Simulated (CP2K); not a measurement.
# GFN2-xTB run of CH4F2Si2 (SMILES FC1[SiH2][SiH]1F)

Aim: the vertical electron affinity of CH4F2Si2 at GFN2-xTB, from 2 runs. 

Program for the calculation: CP2K 2026.2.

1 further run of the same task is left out (set aside as unsound or not needed).

## Step 1: The structure to begin with

CH4F2Si2 has 9 atoms, charge 0, and is taken as a singlet. As SMILES, `FC1[SiH2][SiH]1F`. Geometry: a rough force-field guess.

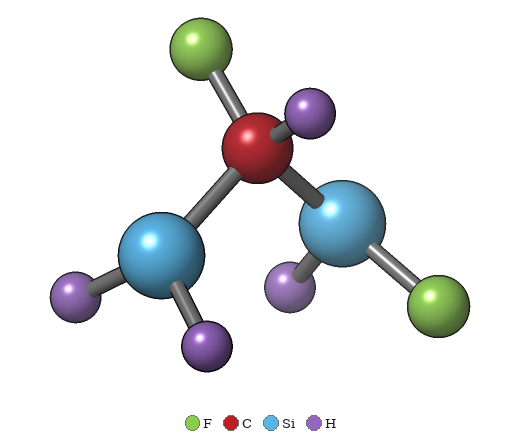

The structure, seen from a chosen angle (fluorine green, carbon red, silicon blue, hydrogen purple).

## Step 2: Energy and forces at GFN2-xTB

File molecule.xyz:

```xyz
9

F      0.843600     1.027000     1.696000
C      0.494700     0.678300     0.371400
Si     0.968600    -0.964800    -0.060200
Si    -1.149200     0.682500    -0.043400
F     -1.469000     0.796900    -1.641400
H      1.028300     1.428500    -0.228200
H      1.018000    -1.317900    -1.487400
H      0.481700    -2.049100     0.780200
H     -2.128100    -0.327800     0.596000
```

File cp2k_ase.py:

```python
import numpy as np
from ase.io import read
from ase.calculators.cp2k import CP2K

atoms = read("molecule.xyz")
atoms.set_cell([13.2, 13.5, 13.3])
atoms.center()
template = """
&FORCE_EVAL
    METHOD QS
    &DFT
        &QS
            METHOD XTB
            EPS_DEFAULT 1.0E-10
            &XTB
                GFN_TYPE TBLITE
                &TBLITE
                    METHOD GFN2
                &END TBLITE
                CHECK_ATOMIC_CHARGES F
            &END XTB
        &END QS
        &POISSON
            PERIODIC NONE
            POISSON_SOLVER ANALYTIC
        &END POISSON
        &SCF
            SCF_GUESS ATOMIC
            EPS_SCF 1.0E-06
            MAX_SCF 150
            ADDED_MOS 2
            &DIAGONALIZATION
                ALGORITHM STANDARD
            &END DIAGONALIZATION
            &MIXING
                METHOD DIRECT_P_MIXING
                ALPHA 0.4
            &END MIXING
            &SMEAR ON
                METHOD FERMI_DIRAC
                ELECTRONIC_TEMPERATURE [K] 300
            &END SMEAR
        &END SCF
        &PRINT
            &MOMENTS
                PERIODIC F
                REFERENCE COM
                MAX_MOMENT 1
            &END MOMENTS
            &MO ON
                ENERGIES T
                OCCUPATION_NUMBERS T
                NDIGITS 6
                &EACH
                    QS_SCF 0
                &END EACH
                ADD_LAST NUMERIC
            &END MO
            &HIRSHFELD OFF
            &END HIRSHFELD
        &END PRINT
    &END DFT
    &SUBSYS
    &END SUBSYS
&END FORCE_EVAL
"""
cp2k = CP2K(command="cp2k.psmp -s", label="gas", inp=template, basis_set=None, basis_set_file=None, potential_file=None, pseudo_potential=None, xc=None, cutoff=None, max_scf=None, charge=None, uks=False,
            force_eval_method=None, print_level="LOW", poisson_solver=None, stress_tensor=False)
atoms.calc = cp2k
e = atoms.get_potential_energy()
f = atoms.get_forces()
print(f"energy = {e:.6f} eV")
print("forces (eV/angstrom):")
for s, v in zip(atoms.get_chemical_symbols(), f):
    print(f"{s:2s} {v[0]:10.5f} {v[1]:10.5f} {v[2]:10.5f}")
```

Command:

```console
OMP_NUM_THREADS=1 python cp2k_ase.py
```

Log:

```text
energy = -462.561219 eV
forces (eV/angstrom):
F    -0.38995   -0.14248   -0.23482
C     6.33193    3.72836    2.28564
Si    1.66581   -4.45100   -1.18300
Si   -8.92055   -0.11894   -0.50976
F     0.31832   -0.22778    0.23101
H     0.18503    0.05394   -0.10841
H    -0.07999    0.25729    0.36538
H    -0.09875    0.15931   -0.01946
H     0.98815    0.74130   -0.82658
```

gas.out:

```text
CP2K| version string:                                       CP2K version 2026.2
 CP2K| Input file name                                                   gas.inp

 GLOBAL| Basis set file name                                           BASIS_SET
 GLOBAL| Potential file name                                           POTENTIAL
 GLOBAL| Coordinate file name                                      __STD_INPUT__
 GLOBAL| Method name                                                        CP2K
 GLOBAL| Project name                                                        gas
 GLOBAL| Run type                                                   ENERGY_FORCE
 GLOBAL| FFT library                                                       FFTW3
 GLOBAL| Diagonalization library                                       ScaLAPACK
 GLOBAL| Global print level                                                  LOW
 GLOBAL| Total number of message passing processes                             1
 GLOBAL| Number of threads for this process                                    1
 GLOBAL| CPU model name                                 Intel(R) Xeon(R) 6975P-C

 GENERATE|  Preliminary Number of Bonds generated:                             0
 GENERATE|  Achieved consistency in connectivity generation.

 *** WARNING in qs_kind_types.F:2330 :: Information provided in the input ***
 *** file regarding BASIS for KIND <F> will be ignored!                   ***

 *** WARNING in qs_kind_types.F:2330 :: Information provided in the input ***
 *** file regarding BASIS for KIND <C> will be ignored!                   ***

 *** WARNING in qs_kind_types.F:2330 :: Information provided in the input ***
 *** file regarding BASIS for KIND <Si> will be ignored!                  ***

 *** WARNING in qs_kind_types.F:2330 :: Information provided in the input ***
 *** file regarding BASIS for KIND <H> will be ignored!                   ***

                  #####   #####        #     #   #     #       #
                 #     # #     #      #    ##### #     #   # #####  ####
                 #     # #           #       #   ###   #       #   #    #
                 #     #  #####     #        #   #  #  #   #   #   ######
                 #   # #       #   #         #   #   # #   #   #   #
                 #    #  #     #  #          #   #  #  # # #   #    #   #
                  #### #  #####  #           #   ###   ##  #   #     ###

                                   GFN2-xTB
                                 Version 0.0

 TOTAL NUMBERS AND MAXIMUM NUMBERS

  Total number of            - Atomic kinds:                                   4
                             - Atoms:                                          9
                             - Shell sets:                                    16
                             - Shells:                                        16
                             - Primitive Cartesian functions:                 58
                             - Cartesian basis functions:                     36
                             - Spherical basis functions:                     34

  Maximum angular momentum of the orbital basis functions:                     2

 SCF PARAMETERS         Density guess:                                    ATOMIC
                        --------------------------------------------------------
                        max_scf:                                             150
                        max_scf_history:                                       0
                        max_diis:                                              4
                        --------------------------------------------------------
                        eps_scf:                                        1.00E-06
                        eps_scf_history:                                0.00E+00
                        eps_diis:                                       1.00E-01
                        eps_eigval:                                     1.00E-05
                        --------------------------------------------------------
                        level_shift [a.u.]:                             0.000000
                        added MOs                                        19    0
                        --------------------------------------------------------
                        Mixing method:                           DIRECT_P_MIXING
                        --------------------------------------------------------
                        Smear method:                                FERMI_DIRAC
                        Electronic temperature [K]:                        300.0
                        Electronic temperature [a.u.]:                  9.50E-04
                        Accuracy threshold:                             1.00E-10
                        --------------------------------------------------------
                        No outer SCF

 Extrapolation method: initial_guess

 Number of electrons:                                                         30
 Number of occupied orbitals:                                                 16
 Number of molecular orbitals:                                                34

 Number of orbital functions:                                                 34
 Number of independent orbital functions:                                     34

 SCF WAVEFUNCTION OPTIMIZATION

  Step     Update method      Time    Convergence         Total energy    Change
  ------------------------------------------------------------------------------
     1 TBLite/Diag 0.40E+00    0.0     0.80451635       -15.8045344962 -1.58E+01
     2 TBLite/Diag 0.40E+00    0.0     1.64678237       -15.8670714392 -6.25E-02
     3 TBLite/Diag 0.40E+00    0.0     1.10868368       -16.9809406409 -1.11E+00
     4 TBLite/Diag 0.40E+00    0.0     0.36107658       -16.9835390766 -2.60E-03
     5 TBLite/Diag 0.40E+00    0.0     0.09416089       -16.9945768987 -1.10E-02
     6 TBLite/Diag 0.40E+00    0.0     0.27082073       -16.9849488239  9.63E-03
     7 TBLite/Diag 0.40E+00    0.0     0.16770979       -16.9986562878 -1.37E-02
     8 TBLite/Diag 0.40E+00    0.0     0.08140087       -16.9967968995  1.86E-03
     9 TBLite/Diag 0.40E+00    0.0     0.07206439       -16.9988111373 -2.01E-03
    10 TBLite/Diag 0.40E+00    0.0     0.00394576       -16.9988095976  1.54E-06
    11 TBLite/Diag 0.40E+00    0.0     0.00182976       -16.9988125274 -2.93E-06
    12 TBLite/Diag 0.40E+00    0.0     0.00029164       -16.9988123208  2.07E-07
    13 TBLite/Diag 0.40E+00    0.0     0.00037004       -16.9988125813 -2.60E-07
    14 TBLite/Diag 0.40E+00    0.0     0.00029753       -16.9988127211 -1.40E-07
    15 TBLite/Diag 0.40E+00    0.0     0.00024435       -16.9988127682 -4.71E-08
    16 TBLite/Diag 0.40E+00    0.0     0.00010562       -16.9988127738 -5.64E-09
    17 TBLite/Diag 0.40E+00    0.0     0.00000816       -16.9988127739 -3.30E-11
    18 TBLite/Diag 0.40E+00    0.0     0.00000140       -16.9988127738  1.26E-12
    19 TBLite/Diag 0.40E+00    0.0     0.00000134       -16.9988127739 -1.29E-12
    20 TBLite/Diag 0.40E+00    0.0     0.00000041       -16.9988127739 -5.33E-14

  *** SCF run converged in    20 steps ***

  Core Hamiltonian energy:                                    -17.16619557824053
  Repulsive potential energy:                                   0.13407366785892
  Electrostatic energy:                                         0.03928354785692
  Self-consistent dispersion energy:                           -0.00597859901849
  Non-self consistent dispersion energy:                        0.00000418904582
  Correction for halogen bonding:                               0.00000000000000
  Electronic entropic energy:                                  -0.00000000135304
  Fermi energy:                                                -0.29052033622965

  Total energy:                                               -16.99881277385039
  Total energy (extrapolated to T->0):                        -16.99881277317387

 TB_DIPOLE| Dipole type                                             non-periodic
 TB_DIPOLE| Ref. Point [Bohr]      13.32944383      13.90075751      12.55360615
 TB_DIPOLE| Moment [a.u.]           0.09882070      -0.42407737      -0.11676696
 TB_DIPOLE| Moment [Debye]          0.25117713      -1.07789706      -0.29679199
 TB_DIPOLE| Derivative [a.u.]       0.00000000       0.00000000       0.00000000

 MO| EIGENVALUES AND OCCUPATION NUMBERS
 MO|
 MO|  Index      Eigenvalue [a.u.]        Eigenvalue [eV]             Occupation
 MO|      1              -0.859506             -23.388355               2.000000
 MO|      2              -0.811164             -22.072893               2.000000
 MO|      3              -0.748480             -20.367169               2.000000
 MO|      4              -0.671474             -18.271745               2.000000
 MO|      5              -0.587040             -15.974174               2.000000
 MO|      6              -0.548079             -14.913989               2.000000
 MO|      7              -0.524907             -14.283437               2.000000
 MO|      8              -0.518064             -14.097227               2.000000
 MO|      9              -0.517429             -14.079968               2.000000
 MO|     10              -0.508304             -13.831650               2.000000
 MO|     11              -0.488172             -13.283845               2.000000
 MO|     12              -0.450104             -12.247954               2.000000
 MO|     13              -0.445659             -12.126997               2.000000
 MO|     14              -0.428976             -11.673040               2.000000
 MO|     15              -0.307413              -8.365137               2.000000
 MO|     16              -0.273628              -7.445784               0.000000
 MO|     17              -0.205830              -5.600916               0.000000
 MO|     18              -0.186629              -5.078446               0.000000
 MO|     19              -0.179803              -4.892678               0.000000
 MO|     20              -0.167702              -4.563403               0.000000
 MO|     21              -0.140436              -3.821455               0.000000
 MO|     22              -0.118983              -3.237691               0.000000
 MO|     23              -0.111829              -3.043013               0.000000
 MO|     24              -0.077998              -2.122431               0.000000
 MO|     25              -0.031071              -0.845477               0.000000
 MO|     26               0.052305               1.423287               0.000000
 MO|     27               0.105017               2.857652               0.000000
 MO|     28               0.163857               4.458783               0.000000
 MO|     29               0.404958              11.019470               0.000000
 MO|     30               0.543030              14.776605               0.000000
 MO|     31               0.609845              16.594720               0.000000
 MO|     32               0.703605              19.146054               0.000000
 MO|     33               0.729767              19.857977               0.000000
 MO|     34               0.917713              24.972236               0.000000
 MO| Sum:                                                              30.000000
 MO| E(Fermi):           -0.290520 a.u.         -7.905460 eV

 ENERGY| Total FORCE_EVAL ( QS ) energy [hartree]            -16.998812773850389

 -------------------------------------------------------------------------------
 -                                                                             -
 -                                T I M I N G                                  -
 -                                                                             -
 -------------------------------------------------------------------------------
 SUBROUTINE                       CALLS  ASD         SELF TIME        TOTAL TIME
                                MAXIMUM       AVERAGE  MAXIMUM  AVERAGE  MAXIMUM
 CP2K                                 1  1.0    0.038    0.038    0.082    0.082
 qs_forces                            1  2.0    0.000    0.000    0.034    0.034
 qs_energies                          1  3.0    0.000    0.000    0.031    0.031
 scf_env_do_scf                       1  4.0    0.000    0.000    0.027    0.027
 scf_env_do_scf_inner_loop           20  5.0    0.003    0.003    0.027    0.027
 qs_scf_new_mos                      20  6.0    0.000    0.000    0.020    0.020
 cp_dbcsr_plus_fm_fm_t               22  7.9    0.000    0.000    0.010    0.010
 calculate_dm_sparse                 21  7.0    0.000    0.000    0.010    0.010
 dbcsr_multiply_generic              22  8.9    0.000    0.000    0.007    0.007
 read_input                           1  2.0    0.005    0.005    0.007    0.007
 copy_dbcsr_to_fm                    41  7.4    0.000    0.000    0.005    0.005
 eigensolver                         21  7.0    0.000    0.000    0.005    0.005
 dbcsr_complete_redistribute         85  9.2    0.002    0.002    0.004    0.004
 rebuild_ks_matrix                   21  6.9    0.000    0.000    0.004    0.004
 build_tblite_ks_matrix              21  7.9    0.004    0.004    0.004    0.004
 -------------------------------------------------------------------------------

 -------------------------------------------------------------------------------
```

Run time: 1.3 s. Hardware: 1 thread of Intel Xeon 6975P-C (Granite Rapids), shared host; peak memory 0.18 GiB.

(Part 1 of 2 ends here.)
